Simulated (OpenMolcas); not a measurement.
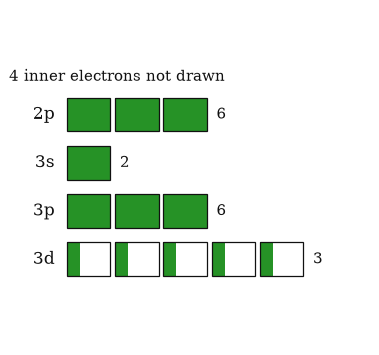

**Figure 1.** The outer shells of the leading configuration of the lowest level: a box for each of the 2l + 1 orbitals, shaded by the share of the shell that is filled, with the electron count at the right.

**Cr³⁺ complex: multiconfigurational calculation**

- system: Cr³⁺ with 6 ligands (Cl; octahedron, 2.44 Å), neutralised by 6 outer point charges of +0.5 e, whose field is part of the energies.
- method: state-averaged SS-CASPT2, IPEA shift 0.25, real shift 0.3 hartree, closed shells 3s 3p of the metal and the valence shells of the ligands correlated, active space 3 electrons in the shell 3d, basis ANO-RCC-VTZP on the metal and ANO-RCC-VDZP on the ligands, DKH2 scalar Hamiltonian, spin-orbit coupling by RASSI with atomic mean-field integrals (OpenMolcas)

### Input
```
&GATEWAY
Coord
7

Cr 0.0 0.0 0.0
Cl 2.440000 0.000000 0.000000
Cl 0.000000 2.440000 0.000000
Cl -2.440000 0.000000 0.000000
Cl 0.000000 -2.440000 0.000000
Cl 0.000000 0.000000 2.440000
Cl 0.000000 0.000000 -2.440000
Basis=Cr.ANO-RCC-VTZP,Cl.ANO-RCC-VDZP
Group=XYZ
NoMove
AngMom=0.0 0.0 0.0
AMFI
RICD
XField
3 Angstrom 0
5.040000 0.000000 0.000000 0.500000
0.000000 5.040000 0.000000 0.500000
0.000000 0.000000 5.040000 0.500000
&SEWARD
&RASSCF
FileOrb=start.orb
Symmetry=1
Spin=4
nActEl=3 0 0
Inactive=30 33
Ras2=5 0
CIRoot=10 10 1
SDav=10
CIMx=300
Iter=150 100
PrWF=0.3
OrbListing=Nothing
MaxOrb=0
LevShft=1.0
>>> COPY $Project.JobIph JOB001
&RASSCF
FileOrb=start.orb
Symmetry=1
Spin=2
nActEl=3 0 0
Inactive=30 33
Ras2=5 0
CIRoot=40 40 1
SDav=40
CIMx=300
Iter=150 100
PrWF=0.3
OrbListing=Nothing
MaxOrb=0
LevShft=1.0
>>> COPY $Project.JobIph JOB002
&RASSI
NrOfJobIphs=2 10 40
1 2 3 4 5 6 7 8 9 10
1 2 3 4 5 6 7 8 9 10 11 12 13 14 15 16 17 18 19 20 21 22 23 24 25 26 27
28 29 30 31 32 33 34 35 36 37 38 39 40
IphNames
JOB001
JOB002
EJob
SpinOrbit
DIPRint=1.0
SOCoupling=1000.0
Subsets=2
Property=9
'ANGMOM' 1 'ANGMOM' 2 'ANGMOM' 3 'MLTPL  1' 1 'MLTPL  1' 2 'MLTPL  1' 3
'AMFI' 1 'AMFI' 2 'AMFI' 3
SOProperty=3
'ANGMOM' 1 'ANGMOM' 2 'ANGMOM' 3
>>> COPY JOB001 $Project.JobIph
&CASPT2
Multistate=10 1 2 3 4 5 6 7 8 9 10
NoMult
Frozen=17 18
IPEA=0.25
Shift=0.3
MaxIter=60
WThr=0.0 0.3 0.05
PrWF=0.5
NoMix
>>> COPY JOB002 $Project.JobIph
&CASPT2
Multistate=40 1 2 3 4 5 6 7 8 9 10 11 12 13 14 15 16 17 18 19 20 21 22
23 24 25 26 27 28 29 30 31 32 33 34 35 36 37 38 39 40
NoMult
Frozen=17 18
IPEA=0.25
Shift=0.3
MaxIter=60
WThr=0.0 0.3 0.05
PrWF=0.5
NoMix
```

The file start.orb holds starting orbitals from an earlier step. A driver script formed the levels outside the program, from RASSI's spin-orbit matrix and the CASPT2 energies (for multi-state variants, the effective Hamiltonian), averaged over the components of each term or state. The log and the time are those of the CASPT2 step.

Command:
```bash
OMP_NUM_THREADS=1 MOLCAS_MEM=2457 MOLCAS_PROJECT=a pymolcas a.inp > a.log  # once for each step of the input, in one work folder
```

### The program's output (extracts)
```
--- CASPT2 ---
Orbital specifications:
      -----------------------

      Symmetry species                           1   2
                                                ag  au
      Frozen orbitals                           17  18
      Inactive orbitals                         13  15
      Active orbitals                            5   0
      Secondary orbitals                        49  50
      Deleted orbitals                           0   0
      Number of basis functions                 84  83
Type of calculation                        SS-CASPT2
      Fock operator                              state-specific
      IPEA shift                                 0.25
      Real shift                                 0.30
      Imaginary shift                            0.00
      The input orbitals will be transformed to quasi-canonical
Reference energy:       -3816.3433745813
      E2 (Non-variational):      -1.2654526097
      Shift correction:          -0.1191142844
      E2 (Variational):          -1.3845668941
      Total energy:           -3817.7279414754
      Residual norm:              0.0000002556
      Reference weight:           0.71580
      Contributions to the CASPT2 correlation energy
      Active & Virtual Only:         -0.0195830884
      One Inactive Excited:          -0.1871794913
      Two Inactive Excited:          -1.0586900299
Reference energy:       -3816.3018344688
      E2 (Non-variational):      -1.2565700148
      Shift correction:          -0.1181359526
      E2 (Variational):          -1.3747059673
      Total energy:           -3817.6765404361
      Residual norm:              0.0000003089
      Reference weight:           0.71747
      Contributions to the CASPT2 correlation energy
      Active & Virtual Only:         -0.0191630616
      One Inactive Excited:          -0.1870014775
      Two Inactive Excited:          -1.0504054756
::    CASPT2 Root  1     Total energy:  -3817.72794148
::    CASPT2 Root  2     Total energy:  -3817.67654044
::    CASPT2 Root  3     Total energy:  -3817.67650088
::    CASPT2 Root  4     Total energy:  -3817.67661539
::    CASPT2 Root  5     Total energy:  -3817.65179026
::    CASPT2 Root  6     Total energy:  -3817.65180396
::    CASPT2 Root  7     Total energy:  -3817.65179418
::    CASPT2 Root  8     Total energy:  -3817.60835459
::    CASPT2 Root  9     Total energy:  -3817.60835513
::    CASPT2 Root 10     Total energy:  -3817.60835708
--- CASPT2 ---
Orbital specifications:
      -----------------------

      Symmetry species                           1   2
                                                ag  au
      Frozen orbitals                           17  18
      Inactive orbitals                         13  15
      Active orbitals                            5   0
      Secondary orbitals                        49  50
      Deleted orbitals                           0   0
      Number of basis functions                 84  83
Type of calculation                        SS-CASPT2
      Fock operator                              state-specific
      IPEA shift                                 0.25
      Real shift                                 0.30
      Imaginary shift                            0.00
      The input orbitals will be transformed to quasi-canonical
Reference energy:       -3816.2561238939
      E2 (Non-variational):      -1.2899057394
      Shift correction:          -0.1217836595
      E2 (Variational):          -1.4116893989
      Total energy:           -3817.6678132927
      Residual norm:              0.0000001270
      Reference weight:           0.71127
      Contributions to the CASPT2 correlation energy
      Active & Virtual Only:         -0.0266505747
      One Inactive Excited:          -0.1948482955
      Two Inactive Excited:          -1.0684068691
Reference energy:       -3816.2561238938
      E2 (Non-variational):      -1.2903028498
      Shift correction:          -0.1218390429
      E2 (Variational):          -1.4121418928
      Total energy:           -3817.6682657866
      Residual norm:              0.0000001383
      Reference weight:           0.71117
      Contributions to the CASPT2 correlation energy
      Active & Virtual Only:         -0.0266531171
      One Inactive Excited:          -0.1952412860
      Two Inactive Excited:          -1.0684084467
::    CASPT2 Root  1     Total energy:  -3817.66781329
::    CASPT2 Root  2     Total energy:  -3817.66826579
::    CASPT2 Root  3     Total energy:  -3817.66418920
::    CASPT2 Root  4     Total energy:  -3817.66418723
::    CASPT2 Root  5     Total energy:  -3817.66427484
::    CASPT2 Root  6     Total energy:  -3817.64053933
::    CASPT2 Root  7     Total energy:  -3817.64046053
::    CASPT2 Root  8     Total energy:  -3817.64046103
::    CASPT2 Root  9     Total energy:  -3817.63217373
::    CASPT2 Root 10     Total energy:  -3817.62252879
::    CASPT2 Root 11     Total energy:  -3817.62253837
::    CASPT2 Root 12     Total energy:  -3817.62253300
::    CASPT2 Root 13     Total energy:  -3817.61316357
::    CASPT2 Root 14     Total energy:  -3817.61311786
::    CASPT2 Root 15     Total energy:  -3817.61306005
::    CASPT2 Root 16     Total energy:  -3817.60829948
::    CASPT2 Root 17     Total energy:  -3817.60893165
::    CASPT2 Root 18     Total energy:  -3817.59744593
::    CASPT2 Root 19     Total energy:  -3817.59744618
::    CASPT2 Root 20     Total energy:  -3817.59743875
::    CASPT2 Root 21     Total energy:  -3817.56403193
::    CASPT2 Root 22     Total energy:  -3817.56402613
::    CASPT2 Root 23     Total energy:  -3817.56366571
::    CASPT2 Root 24     Total energy:  -3817.55916086
::    CASPT2 Root 25     Total energy:  -3817.55920743
::    CASPT2 Root 26     Total energy:  -3817.55916686
::    CASPT2 Root 27     Total energy:  -3817.52274846
::    CASPT2 Root 28     Total energy:  -3817.52277159
::    CASPT2 Root 29     Total energy:  -3817.55971988
::    CASPT2 Root 30     Total energy:  -3817.55557085
```

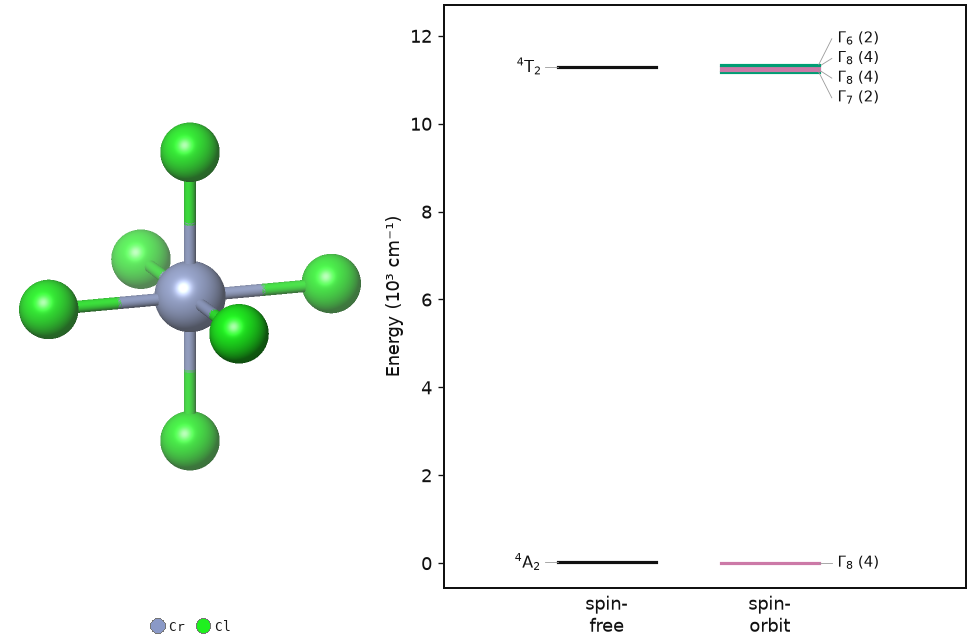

**Figure 2.** Cr³⁺ (3d³) with 6 ligands, Cl⁻, at 2.44 Å (arrangement: octahedron, Oh), neutralised by outer point charges of +0.5 e, and its levels. Labels give the representation in O, Td, D4 or D3 as the site allows (double group for half-integer spin) where it could be assigned and, in brackets, the degeneracy; spin-free states, where drawn, share the zero of the spin-orbit levels. The ground level is Γ₈, 4-fold degenerate, 100 % from states of spin multiplicity 4. The next level lies at 11,200 cm⁻¹ (Γ₇). The lowest spin-free state is ⁴A₂; of the same spin there follows at 11,300 cm⁻¹ (⁴T₂) above it.

### Key numbers

| quantity | value |
| --- | --- |
| outcome | converged |
| energy of the lowest spin-free term | −3817.72794 hartree |
| energy of the lowest spin-orbit level | −3817.72802 hartree |
| CASPT2 correlation energy | −1.3846 hartree |
| largest spread among components of a term | 138.7 cm⁻¹ |
| lowest reference weight | 0.706 |
| hardware | 1 thread of Arm Neoverse V1, 24 GiB of memory available, shared host |
| wall time | 3.8 min |
| peak memory | 0.2 GiB |

### Remarks

The components of ²E, which symmetry makes degenerate, are split by 139 cm⁻¹ in CASPT2, and those of 2 more by over 50 cm⁻¹. This is an artefact; the levels of such states rest on averages and are uncertain by about as much. Caveats: distances are set from ionic radii, not optimised.
